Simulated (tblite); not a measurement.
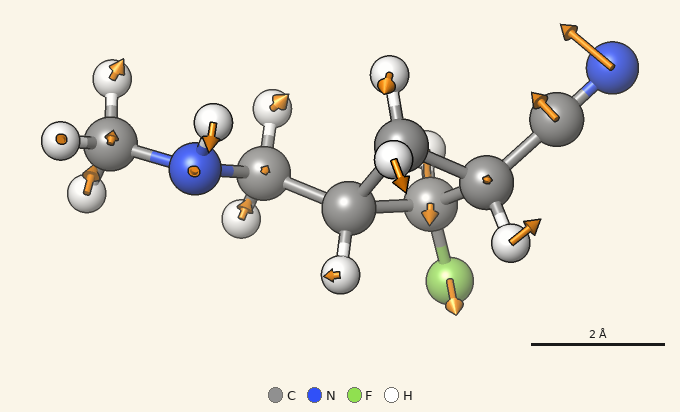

This is a relaxation of C7H11FN2. The starting structure is drawn; orange arrows show the displacements, 2 times their true length. The two geometries are superimposed by the best rigid fit.

Style: ball-and-stick. Shown from a free direction.

Theory: tblite 0.8.0, GFN2-xTB geometry optimisation, gas phase. 

> Atoms of which element are displaced furthest, and by how much?

Nitrogen: up to 0.59 Å, against 0.40 Å for fluorine.

> What happened in the run?

The atom that moves furthest after the best rigid fit is an N atom (0.59 Å). By element the largest moves are N 0.59 Å, F 0.40 Å, H 0.37 Å, C 0.33 Å. Among the contacts that change: C–N 1.484 → 1.449 Å, C–C 1.569 → 1.535 Å, C–H 1.084 → 1.107 Å, C–H 1.110 → 1.090 Å. Among the angles between lasting bonds that change: F–C–H 110.5° → 107.1°, C–C–C 86.7° → 89.9°, N–C–H 111.7° → 108.6°. Over 99 geometry steps the energy falls by 5.48 kcal/mol.

Timing: the GFN2-xTB geometry optimisation behind this (21 atoms in its input) took 0.6 s of wall time on one thread of Arm Neoverse V2, with a peak memory of 0.18 GiB. The host was shared, so the time is rough.
